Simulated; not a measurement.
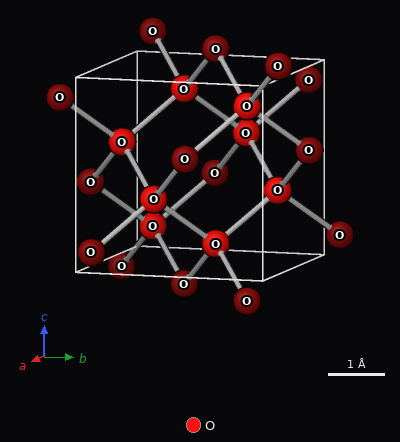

*The input geometry (ball-and-stick view of the cell 4 times as large as that of the calculation, set on its symmetry axes, seen slightly off an axis; neighbours outside the cell are drawn fainter). An atom can appear more than once, as a periodic image.*

# Single-point calculation, with input and output: O

O (Fd-3m, 2 atoms in the cell), computed with DFT, LDA, PAW with the program's default frozen-core files, scalar-relativistic, no spin polarisation.

Its volume is 0.58 times that of the source entry. It belongs to a series of runs on one base structure; here: volume scaled by 0.58, PAW files.

**Input file**
```yaml
crystal:
  lattice:
    - [0.0, 1.7888140721, 1.7888140721]
    - [1.7888140721, 0.0, 1.7888140721]
    - [1.7888140721, 1.7888140721, 0.0]
  atoms:
    - { symbol: O, position: [-0.125, -0.125, -0.125] }
    - { symbol: O, position: [0.125, 0.125, 0.125] }
kpoints:
  mp_grid: { grid: [14, 14, 14] }
scf:
  occupations: { method: fermi_dirac, width: 0.08 }
hamiltonian:
  xc: lda
  pseudopotentials: { kind: paw }
output:
  forces: true
  stress: true
  eigenvalues: true
  populations: true
  write_density: true
  write_potential: true
  elf: true
  volumetric_format: npy
```

Machine: 1 thread of Arm Neoverse V1, 112 GiB of memory available, shared host.

Launch command:
```bash
dft run input.yaml --threads 1 --pin off --max-ram 2048MiB --backend cpu --events-out ev --progress --plain --runs-dir out
```

**Output**
```
Engine: dft, aarch64-unknown-linux-gnu
Pseudopotentials: kind: paw
Pseudopotential: O, paw, valence charge 6, recommended cutoff 420 eV (normal), O.paw
Functional definition: SPW92
  exchange = slater_x
  correlation = pw_c
Crystal: 2 atoms, lattice volume = 11.448 Å³
Basis set: ecut = 420 eV, 229 PW (Γ)
Bands: 10, of which v1, the nominal top of the filled ones, is band 6 counted from 1 (5 counted from 0)
Symmetry: 48 space group operations
Space group: Fd-3m (ITA 227), of the structure as read, at distance tolerance 2.3e-5 Å
k-points: 104 of 2744
Non-local potential: O, projectors of the file, l = 0: 2, l = 1: 2, l = 2: 1
PAW form: soft (Blöchl's): semilocal exchange-correlation on the pseudo side does not see the compensation charge
PAW frozen core: O, regenerated for the run's functional, and the local potential with it (the file was generated under x = pbe(κ = 0.804, μ = 0.2195149727645171), c = pbe(β = 0.06672455060314922))
PAW one-centre angular grid: O, 110 points (default); XC on 64 Gauss nodes
Initial density: superposition of atomic densities (neutral atoms: chi_scale 0, normalization atom), corrected by the library's trained network
Initial wavefunctions: pseudopotential atomic-orbital guess
Functional: x = slater, c = lda
SCF iter   1: F=—  HF=-1097.492384 eV  |F-HF|=—  |Δ(HF+E_count)|=         —  Δρ=1.44e-2  dr2=9.00e-3  ethr=1.77e-3  ⟨swp⟩=4.5  Hψ=5759  notcnv=0
preconditioner: auto → none  [metal: Δε(μ)=0.080 eV  Ē_g=20.670 eV  σ=0.080 eV  W_gap=0.24  n_scr=0 (ndim 8)  ℏωp=38.0 eV  f_vac=0.000  D(μ)=1.30/eV (n_scr^D=14)]
SCF iter   2: F=—  HF=-1097.489673 eV  |F-HF|=—  |Δ(HF+E_count)|=   2.71e-3  Δρ=4.38e-3  dr2=5.61e-4  ethr=7.50e-5  ⟨swp⟩=2.9  Hψ=2763  notcnv=0
SCF iter   3: F=—  HF=-1097.490157 eV  |F-HF|=—  |Δ(HF+E_count)|=   4.84e-4  Δρ=7.73e-4  dr2=1.34e-5  ethr=4.67e-6  ⟨swp⟩=2.0  Hψ=1683  notcnv=0
SCF iter   4: F=—  HF=-1097.490194 eV  |F-HF|=—  |Δ(HF+E_count)|=   3.71e-5  Δρ=1.98e-5  dr2=3.58e-8  ethr=1.12e-7  ⟨swp⟩=1.6  Hψ=1303  notcnv=0
iter 5 did not close the SCF: its close was put off for the readings that it lacked (scf_convergence_deferred on its scf_iter line)
SCF iter   5: F=-1097.490194 eV  HF=-1097.490194 eV  |F-HF|=3.96e-11  |Δ(HF+E_count)|=   7.12e-9  Δρ=2.84e-6  dr2=3.01e-10  ethr=2.99e-10  ⟨swp⟩=2.5  Hψ=1636  notcnv=0
SCF iter   6: F=-1097.490194 eV  HF=-1097.490194 eV  |F-HF|=6.82e-13  |Δ(HF+E_count)|=  7.96e-11  Δρ=1.57e-7  dr2=1.19e-12  ethr=2.51e-12  ⟨swp⟩=3.6  Hψ=4469  notcnv=0
SCF 1 converged in 6 iterations: F = -1097.490194 eV  dr2 = 1.19e-12
  greatest PAW one-centre occupation: 0.930 electrons in one spin orbital (limit 2), on the O atom at site 1 (counted from 0), in its partial waves of l = 0
```

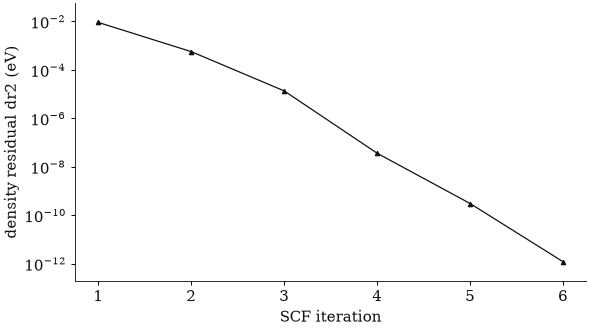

*Convergence of the self-consistent field: density residual dr2 against the SCF iteration.*

The residual falls at every step.

```
SCF converged after 6 iterations
Free energy (F): -1097.490194 eV
Harris-Foulkes:  -1097.490194 eV  (|F-HF|=6.82e-13)
Internal energy: -1097.462725 eV  (E = F + TS)
E sigma→0 (E₀):  -1097.476459 eV
Entropy (-TS):   -0.027469 eV (-13.734 meV/atom)
Fermi energy:    13.511884 eV
--- Per-component energies (eV) ---
  E_band       = 16.596662
  E_kinetic    = 362.275426
  E_local      = -496.901280  (includes V_loc(G=0)·N_el)
  E_nonlocal   = 102.164605
  E_hartree    = 155.437360
  E_xc         = -149.132483
  E_vxc        = -191.784711  (∫ρ·V_xc dr)
  E_paw        = -290.974281  (= ΣΔE_a)
  E_vpaw       = -70.036529  (= ΣTr[D̂ρ^β])
  E_aug_tail   = 0.004437  (compensation charges beyond the density's cutoff)
  E_ewald      = -780.530352
  E_core_change = 0.193843  (= ΣΔE_core)
  E_smearing   = -0.027469  (= −TS)
  E_closure    = 0.000000  (closes the sum)
  Σ components = -1097.490194   (vs F -1097.490194, Δ=0.00e0)
--- Forces (eV/Å), atoms counted from 1 ---
  atom   1  O      0.00000000    -0.00000000     0.00000000
  atom   2  O     -0.00000000     0.00000000     0.00000000
  max |Σ_I F_I| component: 7.40e-17 eV/Å
--- Stress (GPa, compression-positive) ---
      241.690855      -0.000000       0.000000
       -0.000000     241.690855       0.000000
        0.000000       0.000000     241.690855
  P = ⅓ Tr σ = 241.6909 GPa (2416.909 kbar)
--- Band table (eV; the first three rows and the last of 104) ---
  k-point 0: bands = ["-16.6132", "4.0042", "5.8050", "5.8050", "5.8050", "11.3353", "11.3353", "11.3353", "24.9061", "40.4947"]
  k-point 1: bands = ["-16.4911", "2.9064", "5.6597", "5.6597", "6.4608", "11.5119", "11.5119", "11.5727", "25.1468", "38.5998"]
  k-point 2: bands = ["-16.1287", "1.0295", "5.3035", "5.3035", "7.0377", "11.9570", "11.9570", "12.3207", "25.7621", "37.1166"]
  k-point 103: bands = ["-9.2071", "-9.2071", "0.5387", "0.5387", "12.2765", "12.2765", "16.0544", "16.0544", "27.4282", "27.4282"]
--- Löwdin populations: 2 sites ---
  site symbol       q [e]
     0      O      5.9695
     1      O      5.9695
  spilling = 0.005086 (of n_electrons = 12.000000)
```

**File populations.tsv**
```
# site	symbol	l	j	q
# orbitals = lowdin
# n_electrons = 12.000000
# spilling = 0.005086
0	O	0_2S	-	1.926262
0	O	1_2P	-	4.043224
1	O	0_2S	-	1.926262
1	O	1_2P	-	4.043224
```

**File rho_z.tsv**
```
# z_ang	rho[e/angstrom^3]
# format = dft-planar-average/11
# lattice	0.000000000	1.788814072	1.788814072
# lattice	1.788814072	0.000000000	1.788814072
# lattice	1.788814072	1.788814072	0.000000000
# sites	2
# site	8	-0.447203518	-0.447203518	-0.447203518
# site	8	0.447203518	0.447203518	0.447203518
0.000000	1.795700e0
0.140543	1.749439e0
0.281085	1.621790e0
0.421628	1.431156e0
0.562170	1.189220e0
0.702713	9.171605e-1
0.843255	6.594158e-1
0.983798	4.629628e-1
1.124340	3.487495e-1
1.264883	3.126123e-1
1.405425	3.487495e-1
1.545968	4.629628e-1
1.686510	6.594158e-1
1.827053	9.171605e-1
1.967595	1.189220e0
2.108138	1.431156e0
2.248680	1.621790e0
2.389223	1.749439e0
```

**File v_z.tsv**
```
# z_ang	v_es[eV]	v_tot[eV]
# format = dft-planar-average/11
# xc	lda
# density_cutoff_ev	1680
# datasets	O=:simpson_from_first_knot:soft:shift=-566719
# lattice	0.000000000	1.788814072	1.788814072
# lattice	1.788814072	0.000000000	1.788814072
# lattice	1.788814072	1.788814072	0.000000000
# sites	2
# site	8	-0.447203518	-0.447203518	-0.447203518
# site	8	0.447203518	0.447203518	0.447203518
0.000000	-5.325893e0	-2.211866e1
0.140543	-4.799872e0	-2.143261e1
0.281085	-3.139247e0	-1.930332e1
0.421628	-4.085735e-1	-1.583825e1
0.562170	2.522451e0	-1.197765e1
0.702713	5.017204e0	-8.434180e0
0.843255	7.510719e0	-4.855020e0
0.983798	1.006973e1	-1.289628e0
1.124340	1.214079e1	1.529101e0
1.264883	1.293273e1	2.603093e0
1.405425	1.214079e1	1.529101e0
1.545968	1.006973e1	-1.289628e0
1.686510	7.510719e0	-4.855020e0
1.827053	5.017204e0	-8.434180e0
1.967595	2.522451e0	-1.197765e1
2.108138	-4.085735e-1	-1.583825e1
2.248680	-3.139247e0	-1.930332e1
2.389223	-4.799872e0	-2.143261e1
```

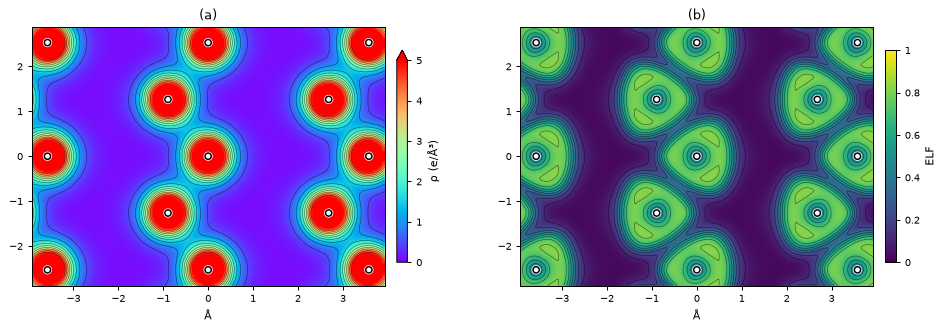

*(a) valence charge density (pseudo); (b) ELF on the (101) plane of the conventional cell. Circles mark the nuclei in the plane (O).*

The section cuts through O sites. O–O (1.55 Å): ρ is about 1.4 e/Å³ halfway; the ELF peaks at about 0.75 between the atoms. Away from the nuclei the density in this plane falls to 0.08 e/Å³ at its lowest. The plotted fields are those of the smooth pseudo-waves, so they aren't physical inside the PAW spheres.

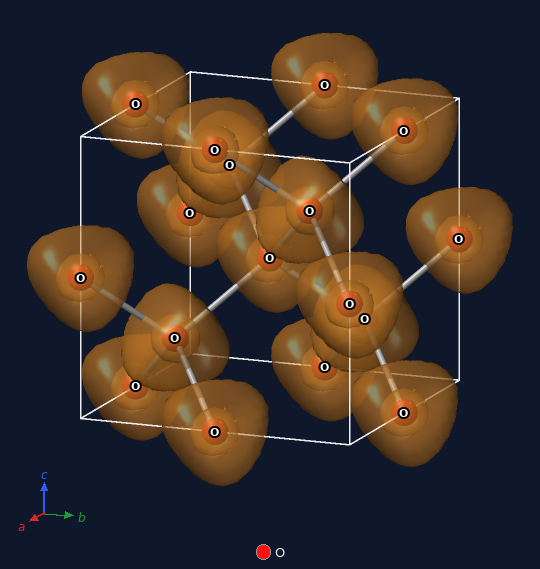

*Isosurface of the ELF at 0.7 (orange), seen slightly off an axis. Only the valence region is drawn (cores and ρ < 0.01 e/Å³ removed). Sticks mark near contacts. The outline is the cell set on symmetry axes.*

Values along some short contacts: O–O (1.55 Å): the ELF peaks at about 0.75 between the atoms.

**Key numbers**

| quantity | value |
| --- | --- |
| outcome | converged |
| space group (tolerance 0.01 Å) | Fd-3m (227) |
| electrons treated | 12 |
| free energy | −1097.4902 eV |
| Fermi energy | 13.512 eV |
| pressure | 241.69 GPa |
| largest force (length of the vector) | under 0.001 eV/Å |
| wall time | 1.4 s |
| peak memory | 0.25 GiB |

**Remarks**

The cell is under a pressure of 242 GPa at this level, so it is not at its volume of zero pressure.
